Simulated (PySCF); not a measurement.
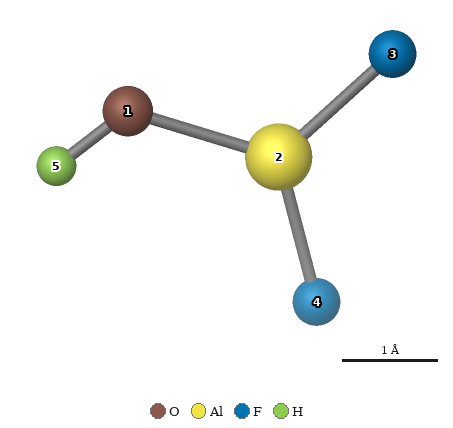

The input geometry (ball-and-stick view, seen at a tilt; atoms are numbered from 1 in the order of the input). Sticks mark near contacts. Bond lengths as drawn: Al–F 1.63 to 1.64 Å, Al–O 1.67 Å and H–O 0.96 Å.

Run report: AlHOF2, single-point calculation

The run: single-point calculation of AlHOF2, SMILES [OH][Al]([F])[F]. Method and program: MP2/jul-cc-pV(T+d)Z, RHF (PySCF 2.14.0).

The geometry comes from this level: PBE0-D4/def2-TZVP.

**The input (run.py)**
```python
from pyscf import gto, mp

mol = gto.Mole()
mol.atom = 'input.xyz'
mol.max_memory = 1860
mol.verbose = 3
mol.basis = 'jul-cc-pv(t+d)z'
mol.build()

myscf = mol.RHF()
myscf = myscf.density_fit(auxbasis='cc-pvtz-jkfit')
myscf.kernel()

pt = mp.MP2(myscf, frozen=8).run()
e_tot = pt.e_tot
print(f'total energy: {e_tot:.8f} hartree')
myscf.analyze()
```

**File input.xyz**
```
5

O      0.004500     1.227000     0.002400
Al     0.185700    -0.435200     0.092100
F      1.487400    -1.050600     0.862600
F     -0.897900    -1.471800    -0.566700
H     -0.729900     1.657100    -0.431800
```

Run as:
```bash
OMP_NUM_THREADS=1 python run.py
```

**Output**
```
converged SCF energy = -516.591933273783
E(DFRMP2) = -517.43548637808  E_corr = -0.843553104297766
E(SCS-DFRMP2) = -517.412271691146  E_corr = -0.820338417363248
total energy: -517.43548638 hartree
**** MO energy ****
MO #1   energy= -58.5146089944656  occ= 2
MO #2   energy= -26.2743511565215  occ= 2
MO #3   energy= -26.2708053535457  occ= 2
MO #4   energy= -20.5672419374651  occ= 2
MO #5   energy= -4.92787255768071  occ= 2
MO #6   energy= -3.24610742957976  occ= 2
MO #7   energy= -3.24399711572332  occ= 2
MO #8   energy= -3.24328381810528  occ= 2
MO #9   energy= -1.5630446462297   occ= 2
MO #10  energy= -1.55387785403156  occ= 2
MO #11  energy= -1.33468327625908  occ= 2
MO #12  energy= -0.728425966461725 occ= 2
MO #13  energy= -0.692582613349703 occ= 2
MO #14  energy= -0.67229000331046  occ= 2
MO #15  energy= -0.64938245185715  occ= 2
MO #16  energy= -0.648005009036154 occ= 2
MO #17  energy= -0.634866200471313 occ= 2
MO #18  energy= -0.62867335861716  occ= 2
MO #19  energy= -0.550225523703137 occ= 2
MO #20  energy= -0.529025596224683 occ= 2
MO #21  energy= 0.0187867062563923 occ= 0
MO #22  energy= 0.029962162195021  occ= 0
MO #23  energy= 0.0337122224222942 occ= 0
MO #24  energy= 0.0379478509541924 occ= 0
MO #25  energy= 0.0920591622964993 occ= 0
MO #26  energy= 0.10126786750641   occ= 0
MO #27  energy= 0.101808791828529  occ= 0
MO #28  energy= 0.105169869092583  occ= 0
MO #29  energy= 0.106386924919602  occ= 0
MO #30  energy= 0.112223457260813  occ= 0
MO #31  energy= 0.121499222459284  occ= 0
MO #32  energy= 0.140358624375343  occ= 0
MO #33  energy= 0.155696741724842  occ= 0
MO #34  energy= 0.201764599728783  occ= 0
MO #35  energy= 0.221623195426385  occ= 0
MO #36  energy= 0.227366040513937  occ= 0
MO #37  energy= 0.269171454693032  occ= 0
MO #38  energy= 0.273102217702801  occ= 0
MO #39  energy= 0.287652336738353  occ= 0
MO #40  energy= 0.295556823592348  occ= 0
MO #41  energy= 0.300701772080212  occ= 0
MO #42  energy= 0.310474693389149  occ= 0
MO #43  energy= 0.323705557126142  occ= 0
MO #44  energy= 0.325736819853978  occ= 0
MO #45  energy= 0.336467915619051  occ= 0
MO #46  energy= 0.337561038413022  occ= 0
MO #47  energy= 0.358570874523745  occ= 0
MO #48  energy= 0.362608004433027  occ= 0
MO #49  energy= 0.379541816827159  occ= 0
MO #50  energy= 0.387249238787832  occ= 0
MO #51  energy= 0.390784306434241  occ= 0
MO #52  energy= 0.442025270008764  occ= 0
MO #53  energy= 0.446380059244613  occ= 0
MO #54  energy= 0.484910737812132  occ= 0
MO #55  energy= 0.499518396403392  occ= 0
MO #56  energy= 0.506916033007034  occ= 0
MO #57  energy= 0.550539434729203  occ= 0
MO #58  energy= 0.568842838507081  occ= 0
MO #59  energy= 0.604147446477011  occ= 0
MO #60  energy= 0.624887783777877  occ= 0
MO #61  energy= 0.678743597548438  occ= 0
MO #62  energy= 0.741724918649344  occ= 0
MO #63  energy= 0.743115613445135  occ= 0
MO #64  energy= 0.761821562279268  occ= 0
MO #65  energy= 0.786980781704724  occ= 0
MO #66  energy= 0.788708711428756  occ= 0
MO #67  energy= 0.874692863398062  occ= 0
MO #68  energy= 0.879627409067654  occ= 0
MO #69  energy= 0.93617173700143   occ= 0
MO #70  energy= 0.938631185182963  occ= 0
MO #71  energy= 0.987285865523603  occ= 0
MO #72  energy= 1.00470330904381   occ= 0
MO #73  energy= 1.01155970871038   occ= 0
MO #74  energy= 1.05532910339766   occ= 0
MO #75  energy= 1.0658643712712    occ= 0
MO #76  energy= 1.07054952297027   occ= 0
MO #77  energy= 1.08991570801317   occ= 0
MO #78  energy= 1.13893934448893   occ= 0
MO #79  energy= 1.1457438290162    occ= 0
MO #80  energy= 1.15686355534553   occ= 0
MO #81  energy= 1.16814132980663   occ= 0
MO #82  energy= 1.18473534493756   occ= 0
MO #83  energy= 1.19292346796747   occ= 0
MO #84  energy= 1.20930047468621   occ= 0
MO #85  energy= 1.21465050482866   occ= 0
MO #86  energy= 1.27303570649068   occ= 0
MO #87  energy= 1.27792009490461   occ= 0
MO #88  energy= 1.33543421891532   occ= 0
MO #89  energy= 1.33804493532445   occ= 0
MO #90  energy= 1.36027431948666   occ= 0
MO #91  energy= 1.40611574724254   occ= 0
MO #92  energy= 1.42809681367116   occ= 0
MO #93  energy= 1.4573235219983    occ= 0
MO #94  energy= 1.47745525634445   occ= 0
MO #95  energy= 1.55246792658738   occ= 0
MO #96  energy= 1.60535393756885   occ= 0
MO #97  energy= 1.61929850940197   occ= 0
MO #98  energy= 1.62637002670797   occ= 0
MO #99  energy= 1.70061661760139   occ= 0
MO #100 energy= 1.74519764967477   occ= 0
MO #101 energy= 1.81728107028157   occ= 0
MO #102 energy= 1.83364882360615   occ= 0
MO #103 energy= 1.98058206829653   occ= 0
MO #104 energy= 2.17357739257217   occ= 0
MO #105 energy= 2.19999793260345   occ= 0
MO #106 energy= 2.23159929121014   occ= 0
MO #107 energy= 2.30551095958397   occ= 0
MO #108 energy= 2.31592934571805   occ= 0
MO #109 energy= 2.38018195177002   occ= 0
MO #110 energy= 2.4118370522484    occ= 0
MO #111 energy= 2.43107087798758   occ= 0
MO #112 energy= 2.44090506587642   occ= 0
MO #113 energy= 2.54286728841678   occ= 0
MO #114 energy= 2.55795263279652   occ= 0
MO #115 energy= 2.63602885416272   occ= 0
MO #116 energy= 2.65949805418512   occ= 0
MO #117 energy= 2.78320129625976   occ= 0
MO #118 energy= 2.84738795203906   occ= 0
MO #119 energy= 2.88163743616949   occ= 0
MO #120 energy= 2.88839720700594   occ= 0
MO #121 energy= 2.93780415207841   occ= 0
MO #122 energy= 2.94959842374964   occ= 0
MO #123 energy= 2.96452770345552   occ= 0
MO #124 energy= 2.98187110510166   occ= 0
MO #125 energy= 2.9836094195753    occ= 0
MO #126 energy= 3.01063226302567   occ= 0
MO #127 energy= 3.01341645167023   occ= 0
MO #128 energy= 3.02847452325484   occ= 0
MO #129 energy= 3.05963112258266   occ= 0
MO #130 energy= 3.06058258010549   occ= 0
MO #131 energy= 3.17911020981877   occ= 0
MO #132 energy= 3.21019296904642   occ= 0
MO #133 energy= 3.22826773665853   occ= 0
MO #134 energy= 3.2786208047752    occ= 0
MO #135 energy= 3.32717363390039   occ= 0
MO #136 energy= 3.40048414219798   occ= 0
MO #137 energy= 3.42591845980557   occ= 0
MO #138 energy= 3.47805390368562   occ= 0
MO #139 energy= 3.48249496953081   occ= 0
MO #140 energy= 3.50070648545128   occ= 0
MO #141 energy= 3.59615744381433   occ= 0
MO #142 energy= 3.64372051567471   occ= 0
MO #143 energy= 3.74503018751296   occ= 0
MO #144 energy= 3.74530412507873   occ= 0
MO #145 energy= 3.75395652422394   occ= 0
MO #146 energy= 3.91610607078834   occ= 0
MO #147 energy= 3.99466412521798   occ= 0
MO #148 energy= 4.01548745921069   occ= 0
MO #149 energy= 4.05655704886536   occ= 0
MO #150 energy= 4.16848292814385   occ= 0
MO #151 energy= 4.2997318160714    occ= 0
MO #152 energy= 4.33489712314349   occ= 0
MO #153 energy= 4.38409794631155   occ= 0
MO #154 energy= 4.45529949413158   occ= 0
MO #155 energy= 4.56488603228846   occ= 0
MO #156 energy= 4.67020759817466   occ= 0
MO #157 energy= 4.74729899642426   occ= 0
MO #158 energy= 5.29209230165233   occ= 0
MO #159 energy= 5.33839083495077   occ= 0
MO #160 energy= 5.45951524583733   occ= 0
MO #161 energy= 5.47589474989329   occ= 0
MO #162 energy= 5.50872317145409   occ= 0
MO #163 energy= 5.62196500199394   occ= 0
MO #164 energy= 5.69736547252915   occ= 0
MO #165 energy= 5.71605401202273   occ= 0
MO #166 energy= 5.84488527003406   occ= 0
MO #167 energy= 6.18640971596506   occ= 0
MO #168 energy= 6.25732910406621   occ= 0
MO #169 energy= 6.61069335824443   occ= 0
MO #170 energy= 6.6922766451729    occ= 0
MO #171 energy= 6.80335132939146   occ= 0
MO #172 energy= 6.84232189754682   occ= 0
MO #173 energy= 7.13748071603818   occ= 0
MO #174 energy= 7.18091100747415   occ= 0
MO #175 energy= 7.19842420174053   occ= 0
MO #176 energy= 7.22716353772015   occ= 0
MO #177 energy= 7.32185119267543   occ= 0
MO #178 energy= 7.38240880774002   occ= 0
MO #179 energy= 7.82294807497002   occ= 0
MO #180 energy= 8.21487462207512   occ= 0
MO #181 energy= 8.85491612577529   occ= 0
MO #182 energy= 8.87068199539958   occ= 0
MO #183 energy= 8.89101093433085   occ= 0
MO #184 energy= 8.89356869335457   occ= 0
MO #185 energy= 8.94706858103131   occ= 0
MO #186 energy= 9.00395956789771   occ= 0
MO #187 energy= 9.08582735116162   occ= 0
MO #188 energy= 9.11789051381016   occ= 0
MO #189 energy= 9.11790443568256   occ= 0
MO #190 energy= 9.15596775539905   occ= 0
MO #191 energy= 9.20704982450275   occ= 0
MO #192 energy= 9.25850909548727   occ= 0
MO #193 energy= 9.37357700319566   occ= 0
MO #194 energy= 9.39995298968769   occ= 0
MO #195 energy= 9.40942153181457   occ= 0
MO #196 energy= 9.43392937917063   occ= 0
MO #197 energy= 9.44700749260791   occ= 0
MO #198 energy= 9.45140269552463   occ= 0
MO #199 energy= 9.47493565582944   occ= 0
MO #200 energy= 9.49871247069699   occ= 0
MO #201 energy= 9.52425982582057   occ= 0
MO #202 energy= 9.55031474432421   occ= 0
MO #203 energy= 9.55446244836198   occ= 0
MO #204 energy= 9.5845461669627    occ= 0
MO #205 energy= 13.9124445223365   occ= 0
MO #206 energy= 14.529941024754    occ= 0
MO #207 energy= 14.9271144322978   occ= 0
 ** Mulliken atomic charges  **
charge of    0O =     -0.84866
charge of    1Al =      1.70027
charge of    2F =     -0.60582
charge of    3F =     -0.61014
charge of    4H =      0.36435
Dipole moment(X, Y, Z, Debye): -1.34790,  1.28767, -0.79083
```

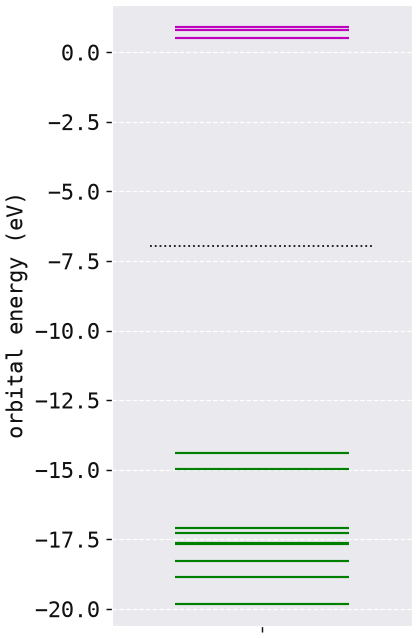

Orbital energies near the frontier (SCF reference); the dotted line parts filled from empty levels, and levels within 0.02 eV of each other stand side by side. Highest filled −14.40 eV, lowest empty 0.51 eV, 14.91 eV apart.

**Key numbers**

| quantity | value |
| --- | --- |
| outcome | converged |
| total energy | −517.435486 hartree |
| SCF energy | −516.591933 hartree |
| correlation energy | −0.843553 hartree |
| basis functions | 207 |
| HOMO of the SCF reference | −14.40 eV |
| LUMO of the SCF reference | 0.51 eV |
| hardware | 1 thread of Intel Xeon (Sapphire Rapids), 192 GiB of memory available, shared host |
| wall time | 2.8 s |
| peak memory | 0.25 GiB |
